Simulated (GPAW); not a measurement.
AlH₅S: solvation calculation (part 1 of 2)

- system: AlH₅S
- method: SVWN5/real-space grid, RKS, scalar-relativistic datasets, continuum, electrostatics alone, water's cavity solvent toluene (GPAW 26.7.0)

The geometry comes from this level: GFN2-xTB. Figures and captions count atoms from 1; the log counts them from 0 in places.

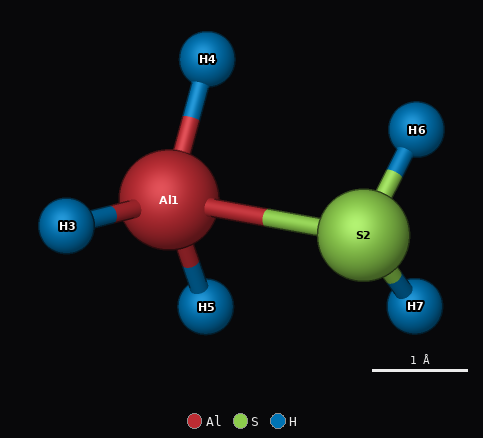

**Figure 1.** The input geometry (ball-and-stick view, seen at a tilt; atoms are numbered from 1 in the order of the input). Sticks mark near contacts. Bond lengths as drawn: Al–H 1.56 to 1.57 Å, Al–S 2.50 Å and H–S 1.33 Å.

Summary

```tsv
quantity	value
outcome	converged
energy relative to the program's reference atoms	−25.0275 eV
HOMO	−6.74 eV
LUMO	−1.48 eV
dipole moment	3.80 D
hardware	1 thread of Arm Neoverse V2, 24 GiB of memory available, shared host
wall time	1.8 min
peak memory	1.1 GiB
```

Remarks

Settings chosen away from the usual ones: conv set to {"energy": 1e-06, "eigenstates": 1e-10}. Further notes kept with the run: datasets made with stock radii, not tested.

Input (calc.py)
```python
import numpy as np
from ase.io import read
from ase.units import Debye, kcal, mol
from gpaw import GPAW, setup_paths
from gpaw.atom.configurations import parameters
from gpaw.atom.generator import Generator
from gpaw.solvation import EffectivePotentialCavity, GradientSurface, LinearDielectric, Power12Potential, SolvationGPAW

# Geometry
molecule = read('gs.xyz')
molecule.set_cell([13.0, 13.0, 13.0])
molecule.center()

# Generate the setups first
for symbol in ['Al', 'H', 'S']:
    Generator(symbol, xcname='LDA_X+LDA_C_VWN', scalarrel=True, nofiles=True, txt=None).run(**parameters[symbol])
setup_paths.insert(0, '.')

# DFT calculator
calc = GPAW(mode='fd',
            xc='LDA_X+LDA_C_VWN',
            h=0.18,
            maxiter=100,
            legacy_gpaw=True,
            convergence={'energy': 1e-06, 'eigenstates': 1e-10},
            txt='-')
molecule.calc = calc
e_gas = molecule.get_potential_energy()
mu_gas = np.linalg.norm(molecule.get_dipole_moment()) / Debye

# Dielectric constant of toluene; cavity of the water model, electrostatics alone
solvent = dict(cavity=EffectivePotentialCavity(effective_potential=Power12Potential(atomic_radii={'H': 1.09}, u0=0.18),
                                               temperature=298.15, surface_calculator=GradientSurface()),
               dielectric=LinearDielectric(epsinf=2.37),
               interactions=[])
calc = SolvationGPAW(mode='fd',
                     convergence={'energy': 1e-06, 'eigenstates': 1e-10},
                     h=0.18,
                     maxiter=100,
                     xc='LDA_X+LDA_C_VWN',
                     txt='-',
                     **solvent)
molecule.calc = calc
e_sol = molecule.get_potential_energy()
mu_sol = np.linalg.norm(molecule.get_dipole_moment()) / Debye
dg = (e_sol - e_gas) / (kcal / mol)
print(f'Electrostatic solvation energy: {dg:.2f} kcal/mol')
print(f'Dipole {mu_gas:.3f} D in gas, {mu_sol:.3f} D in solution')
```

File gs.xyz
```
7

Al    -0.539250    -0.762430    -0.494580
S      0.936970     0.542340     1.046210
H     -0.328160    -2.179760     0.115750
H     -1.815890     0.070930    -0.112290
H      0.265760    -0.327820    -1.771690
H     -0.001690     1.473060     1.202130
H      1.482260     1.183670     0.014470
```

Launch command:
```bash
python calc.py > calc.log
```

Output
```
___ ___ ___ _ _ _
 |   |   |_  | | | |
 | | | | | . | | | |
 |__ |  _|___|_____|  26.7.0
 |___|_|

units:  Angstrom and eV
cores:  1
OpenMP: False

Versions:
  Python: 3.12.14
  ASE:    3.29.0
  Numpy:  2.5.5
  Scipy:  1.18.1
  Libxc:  7.0.0

        _gpaw.cpython-312-aarch64-linux-gnu.so

Input parameters:
  convergence: {eigenstates: 1e-10,
                energy: 1e-06}
  h: 0.18
  maxiter: 100
  mode: fd
  xc: LDA_X+LDA_C_VWN

System changes: positions, numbers, cell, pbc, initial_charges, initial_magmoms

Initialize ...

species:
  Al:
    name:    Aluminium
    Z:       13.0
    valence: 3
    core:    10
    charge:  0.0  # [|e|]
    file:    Al.LDA_X+LDA_C_VWN
    compensation charges:
      type: gauss
      rc: 0.34  # [Å]
      lmax: 2
    cutoffs:
      filter: 1.91  # [Å]
      core: 2.36  # [Å]
    projectors
    | kind |    occ | energy [eV] | rcut [Å] |
    |------|--------|-------------|----------|
    |   3s |  2.000 |      -7.829 |    1.085 |
    |   3p |  1.000 |      -2.782 |    1.085 |
    |    s |        |      19.382 |    1.085 |
    |    p |        |      24.429 |    1.085 |
    |    d |        |       0.000 |    1.085 |

    Using partial waves for Al as LCAO basis

  S:
    name:    Sulfur
    Z:       16.0
    valence: 6
    core:    10
    charge:  0.0  # [|e|]
    file:    S.LDA_X+LDA_C_VWN
    compensation charges:
      type: gauss
      rc: 0.24  # [Å]
      lmax: 2
    cutoffs:
      filter: 1.77  # [Å]
      core: 1.66  # [Å]
    projectors
    | kind |    occ | energy [eV] | rcut [Å] |
    |------|--------|-------------|----------|
    |   3s |  2.000 |     -17.280 |    0.974 |
    |   3p |  4.000 |      -7.107 |    0.979 |
    |    s |        |       9.931 |    0.974 |
    |    p |        |      20.104 |    0.979 |
    |    d |        |       0.000 |    0.900 |

    Using partial waves for S as LCAO basis

  H:
    name:    Hydrogen
    Z:       1.0
    valence: 1
    core:    0
    charge:  0.0  # [|e|]
    file:    H.LDA_X+LDA_C_VWN
    compensation charges:
      type: gauss
      rc: 0.15  # [Å]
      lmax: 2
    cutoffs:
      filter: 0.85  # [Å]
      core: 0.53  # [Å]
    projectors
    | kind |    occ | energy [eV] | rcut [Å] |
    |------|--------|-------------|----------|
    |   1s |  1.000 |      -6.354 |    0.476 |
    |    s |        |      20.858 |    0.476 |
    |    p |        |       0.000 |    0.476 |

    Using partial waves for H as LCAO basis

Reference energy: -17463.917406  # eV

Spin-paired calculation

Convergence criteria:
 Maximum [total energy] change in last 3 cyles: 1e-06 eV / valence electron
 Maximum integral of absolute [dens]ity change: 0.0001 electrons / valence electron
 Maximum integral of absolute [eigenst]ate change: 1e-10 eV^2 / valence electron
 Maximum number of scf [iter]ations: 100
 (Square brackets indicate name in SCF output, whereas a 'c' in
 the SCF output indicates the quantity has converged.)

Symmetries present (total): 1

  ( 1  0  0)
  ( 0  1  0)
  ( 0  0  1)

1 k-point (Gamma)
1 k-point in the irreducible part of the Brillouin zone
       k-points in crystal coordinates                weights
   0:     0.00000000    0.00000000    0.00000000          1/1

Wave functions: Uniform real-space grid
  Kinetic energy operator: 6*3+1=19 point O(h^6) finite-difference Laplacian
  ScaLapack parameters: grid=1x1, blocksize=None
  Wavefunction extrapolation:
    Improved wavefunction reuse through dual PAW basis

Occupation numbers: # Zero width

Eigensolver
   Davidson(niter=2)

Densities:
  Coarse grid: 72*72*72 grid
  Fine grid: 144*144*144 grid
  Total Charge: 0.000000

Density mixing:
  Method: separate
  Backend: msr1
  Linear mixing parameter: 0.05
  old densities: 10
  Width of damping distribution: 1.1
  Damping of long wavelength oscillations: 1  # (no daming)

Hamiltonian:
  XC and Coulomb potentials evaluated on a 144*144*144 grid
  Using the LDA_X+LDA_C_VWN Exchange-Correlation functional
  Interpolation: tri-quintic (5. degree polynomial)
  Poisson solver: FastPoissonSolver using
    Stencil: 6*3+1=19 point O(h^6) finite-difference Laplacian
    FFT axes: []
    FST axes: [np.int64(0), np.int64(1), np.int64(2)]

Memory estimate:
  Process memory now: 419.30 MiB
  Calculator: 269.38 MiB
    Density: 135.72 MiB
      Arrays: 72.39 MiB
      Localized functions: 8.72 MiB
      Mixer: 54.61 MiB
    Hamiltonian: 48.02 MiB
      Arrays: 47.35 MiB
      XC: 0.00 MiB
      Poisson: 0.00 MiB
      vbar: 0.67 MiB
    Wavefunctions: 85.63 MiB
      Arrays psit_nG: 35.50 MiB
      Eigensolver: 49.16 MiB
      Projections: 0.01 MiB
      Projectors: 0.96 MiB

Total number of cores used: 1

Number of atoms: 7
Number of atomic orbitals: 13
Number of bands in calculation: 13
Number of valence electrons: 14
Bands to converge: occupied

... initialized

Initializing position-dependent things.

Density initialized from atomic densities
Creating initial wave functions:
  13 bands from LCAO basis set

         .-------------------------------.
        /|                               |
       / |                               |
      /  |                               |
     /   |                               |
    /    |                               |
   /     |                               |
  /      |                               |
 *       |                               |
 |       |             H                 |
 |       |              S                |
 |       |                H              |
 |       |       H                       |
 |       |         HAl                   |
 |       |            H                  |
 |       |                               |
 |       .-------------------------------.
 |      /                               /
 |     /                               /
 |    /                               /
 |   /                               /
 |  /                               /
 | /                               /
 |/                               /
 *-------------------------------*

Atomic positions and initial magnetic moments

Positions:
   0 Al     6.127565    6.090920    6.290200    ( 0.0000,  0.0000,  0.0000)
   1 S      7.603785    7.395690    7.830990    ( 0.0000,  0.0000,  0.0000)
   2 H      6.338655    4.673590    6.900530    ( 0.0000,  0.0000,  0.0000)
   3 H      4.850925    6.924280    6.672490    ( 0.0000,  0.0000,  0.0000)
   4 H      6.932575    6.525530    5.013090    ( 0.0000,  0.0000,  0.0000)
   5 H      6.665125    8.326410    7.986910    ( 0.0000,  0.0000,  0.0000)
   6 H      8.149075    8.037020    6.799250    ( 0.0000,  0.0000,  0.0000)

Unit cell:
           periodic     x           y           z      points  spacing
  1. axis:    no    13.000000    0.000000    0.000000    72     0.1806
  2. axis:    no     0.000000   13.000000    0.000000    72     0.1806
  3. axis:    no     0.000000    0.000000   13.000000    72     0.1806

  Lengths:  13.000000  13.000000  13.000000
  Angles:   90.000000  90.000000  90.000000

Effective grid spacing dv^(1/3) = 0.1806

iter:   1 00:00:03   -27.131526
iter:   2 00:00:04   -26.944287   +0.11  -0.60
iter:   3 00:00:05   -26.011898   +0.82  -0.62
iter:   4 00:00:06   -24.868585   +0.45  -0.83
iter:   5 00:00:07   -24.882508   +0.47  -1.30
iter:   6 00:00:09   -24.855119   -0.96  -1.64
iter:   7 00:00:10   -24.856699   -1.45  -2.07
iter:   8 00:00:11   -24.856133   -2.00  -2.48
iter:   9 00:00:12   -24.856160   -2.59  -2.81
iter:  10 00:00:13   -24.856066   -3.00  -2.92
iter:  11 00:00:15   -24.856081   -3.42  -3.64
iter:  12 00:00:16   -24.856077   -3.95  -3.50
iter:  13 00:00:17   -24.856079c  -4.19  -4.12c
iter:  14 00:00:18   -24.856079c  -4.71  -3.97
iter:  15 00:00:19   -24.856079c  -4.98  -4.51c
iter:  16 00:00:20   -24.856079c  -5.37  -4.69c
iter:  17 00:00:22   -24.856080c  -5.68  -5.26c
iter:  18 00:00:23   -24.856080c  -6.02  -5.76c
iter:  19 00:00:24   -24.856080c  -6.45  -5.78c
iter:  20 00:00:25   -24.856080c  -6.75  -5.70c
iter:  21 00:00:26   -24.856080c  -7.10  -5.70c
iter:  22 00:00:28   -24.856080c  -7.34  -5.63c
iter:  23 00:00:29   -24.856080c  -7.67  -5.81c
iter:  24 00:00:30   -24.856080c  -8.00  -5.75c
iter:  25 00:00:31   -24.856080c  -8.30  -5.90c
iter:  26 00:00:32   -24.856080c  -8.65  -6.00c
iter:  27 00:00:34   -24.856080c  -8.97  -6.74c
iter:  28 00:00:35   -24.856080c  -9.38  -6.66c
iter:  29 00:00:36   -24.856080c  -9.70  -7.03c
iter:  30 00:00:37   -24.856080c  -9.87  -6.95c
iter:  31 00:00:39   -24.856080c -10.31c -6.80c

Converged after 31 iterations.

Dipole moment: (0.338725, 0.526650, 0.296548) |e|*Ang

Energy contributions relative to reference atoms: (reference = -17463.917406)

Kinetic:        +34.606337
Potential:      -36.042534
External:        +0.000000
XC:             -23.510993
Entropy (-ST):   +0.000000
Local:           +0.091110
SIC:             +0.000000
--------------------------
Free energy:    -24.856080
Extrapolated:   -24.856080

 Band  Eigenvalues  Occupancy
    0    -20.21816    2.00000
    1    -12.40187    2.00000
    2    -10.81561    2.00000
    3    -10.09596    2.00000
    4     -7.79241    2.00000
    5     -6.68012    2.00000
    6     -6.64910    2.00000
    7     -1.82458    0.00000
    8     -1.58047    0.00000
    9     -0.76884    0.00000
   10      0.09881    0.00000
   11      0.29609    0.00000
   12      0.53579    0.00000

Fermi level: -4.23684

Gap: 4.825 eV
Transition (v -> c):
  (s=0, k=0, n=6, [0.00, 0.00, 0.00]) -> (s=0, k=0, n=7, [0.00, 0.00, 0.00])
No difference between direct/indirect transitions

  ___ ___ ___ _ _ _
 |   |   |_  | | | |
 | | | | | . | | | |
 |__ |  _|___|_____|  26.7.0
 |___|_|

units:  Angstrom and eV
cores:  1
OpenMP: False

Versions:
  Python: 3.12.14
  ASE:    3.29.0
  Numpy:  2.5.5
  Scipy:  1.18.1
  Libxc:  7.0.0

        _gpaw.cpython-312-aarch64-linux-gnu.so

Input parameters:
  convergence: {eigenstates: 1e-10,
                energy: 1e-06}
  h: 0.18
  maxiter: 100
  mode: fd
  xc: LDA_X+LDA_C_VWN

Implicit solvation parameters:
Cavity:  EffectivePotentialCavity
  Surface Calculator: GradientSurface with 3 nn
  Volume Calculator: None
  EffectivePotentialCavity
    Potential: Power12Potential
      u0: 0.18eV
      pbc_cutoff: 1e-06
      tiny: 1e-10
    temperature: 298.15K
Dielectric:
  Type: LinearDielectric
  Solvent dielectric constant: 2.37

Timing:                              incl.     excl.
```
